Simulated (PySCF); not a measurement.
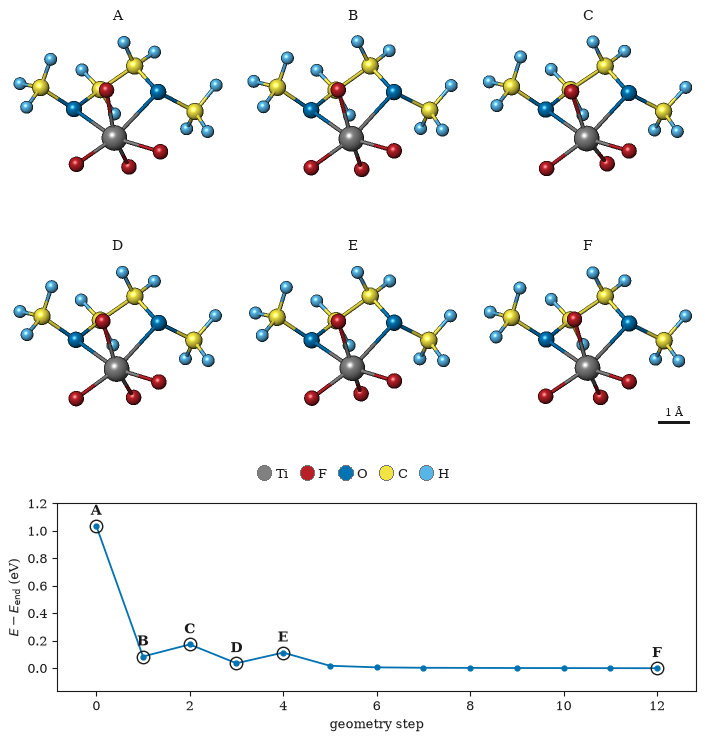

Frames of a relaxation of C4H10F4O2Ti, marked on the history of the run. A ball-and-stick model, seen from a free direction.

The start comes from GFN2-xTB. Its atoms were then displaced at random by about 0.03 Å.

All numbers below come from PySCF, PBE0-D3(BJ)/def2-SVP geometry optimisation, gas phase. 

What happens along the run?

Answer. The atom that moves furthest after the best rigid fit is the Ti atom (0.13 Å). By element the largest moves are Ti 0.13 Å, O 0.10 Å, H 0.08 Å, F 0.08 Å, C 0.05 Å. Among the contacts that change: F–Ti 1.873 → 1.741 Å, F–Ti 1.637 → 1.741 Å, C–O 1.500 → 1.415 Å, F–Ti 1.716 → 1.788 Å. Bond angles that change, for instance: O–C–H 102.3° → 109.7°, F–Ti–F 93.7° → 100.3°, F–Ti–O 83.6° → 77.9°. After 12 geometry steps the energy has fallen by 1.037 eV. From step 0 to 1: an F atom moves most (0.14 Å), energy −0.952 eV. From step 1 to 2: an F atom moves most (0.38 Å), energy +0.088 eV. From step 2 to 3: an F atom moves most (0.17 Å), energy −0.137 eV. From step 3 to 4: an F atom moves most (0.29 Å), energy +0.078 eV. From step 4 to 12: an F atom moves most (0.22 Å), energy −0.114 eV.

| step | E − E(0), eV |
| --- | --- |
| 0 | 0.0000 |
| 1 | -0.9520 |
| 2 | -0.8640 |
| 3 | -1.0012 |
| 4 | -0.9235 |
| 5 | -1.0195 |
| 6 | -1.0309 |
| 7 | -1.0341 |
| 8 | -1.0349 |
| 9 | -1.0359 |
| 10 | -1.0363 |
| 11 | -1.0368 |
| 12 | -1.0371 |

Time and hardware: the PBE0-D3(BJ)/def2-SVP geometry optimisation behind this (21 atoms in its input) took 4.1 min (wall time) on 2 threads of Intel Xeon Platinum 8559C, with a peak memory of 1.3 GiB. The host was shared with other jobs.
